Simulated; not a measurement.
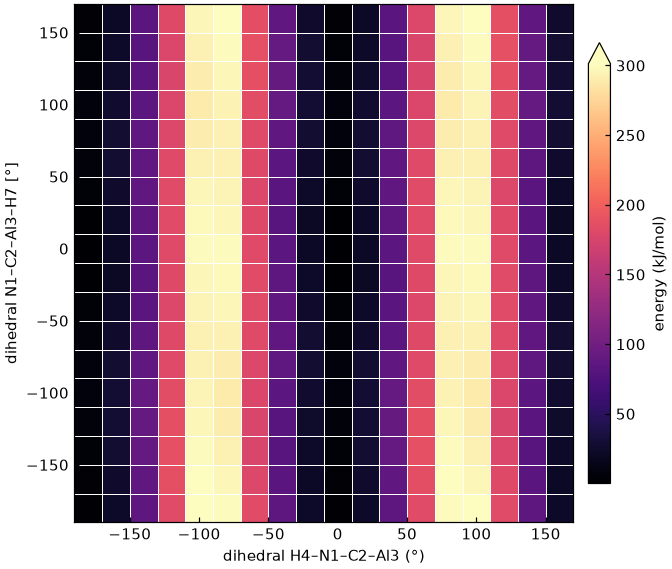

Energy landscape of CH5AlN, SMILES [NH2+]=[CH][AlH2], charge +1. 
- The first coordinate is: dihedral H4–N1–C2–Al3; the second: dihedral N1–C2–Al3–H7.
- Nothing is relaxed (all other coordinates rigid).
- The scan uses an 18 × 18 grid; 164 points were computed and 160 follow by symmetry.
- All energies are given in kJ/mol relative to the relaxed molecule at the same level.
- Energies and slopes of some neighbouring points disagree (a jump in structure or state, or too coarse a mesh). The dihedral twists a double bond; near 90° a spin-restricted reference is unreliable.
- Theory: RHF/def2-SVP.

The picture shows one coloured cell a grid point, one colour for all values above the top of the scale. 

> Describe this landscape.

The lowest grid point is at dihedral H4–N1–C2–Al3 = 0°, dihedral N1–C2–Al3–H7 = 0°, 0 kJ/mol from the relaxed molecule at the same level. Some other grid points that lie below all their computed neighbours, which need not make them true minima: dihedral H4–N1–C2–Al3 = −180°, dihedral N1–C2–Al3–H7 = 0° (0.08 kJ/mol higher); dihedral H4–N1–C2–Al3 = 0°, dihedral N1–C2–Al3–H7 = −180° (1.6 kJ/mol higher); dihedral H4–N1–C2–Al3 = −180°, dihedral N1–C2–Al3–H7 = −180° (1.6 kJ/mol higher). The highest grid point, dihedral H4–N1–C2–Al3 = −100°, dihedral N1–C2–Al3–H7 = −160°, lies 301 kJ/mol above the lowest.

The input of one point:

```yaml
crystal:
  periodic: [false, false, false]
  atoms:
    - { symbol: "N", position_ang: [-0.533978, 1.029948, -0.75461] }
    - { symbol: C, position_ang: [-0.376334, 0.408985, 0.347863] }
    - { symbol: Al, position_ang: [0.789606, -1.315629, 0.539905] }
    - { symbol: H, position_ang: [-0.098032, 0.719006, -1.609718] }
    - { symbol: H, position_ang: [-1.099574, 1.862387, -0.836166] }
    - { symbol: H, position_ang: [-0.907757, 0.862521, 1.183592] }
    - { symbol: H, position_ang: [1.395387, -1.674664, -0.851106] }
    - { symbol: H, position_ang: [0.830562, -1.892628, 1.98021] }
total_charge: 1
basis:
  gaussian: { orbitals: def2-SVP }
hamiltonian:
  xc: hf
output:
  forces: true
```

Time for the 164 points that were run: 2.5 min on 1 thread of Arm Neoverse V1 (shared host).
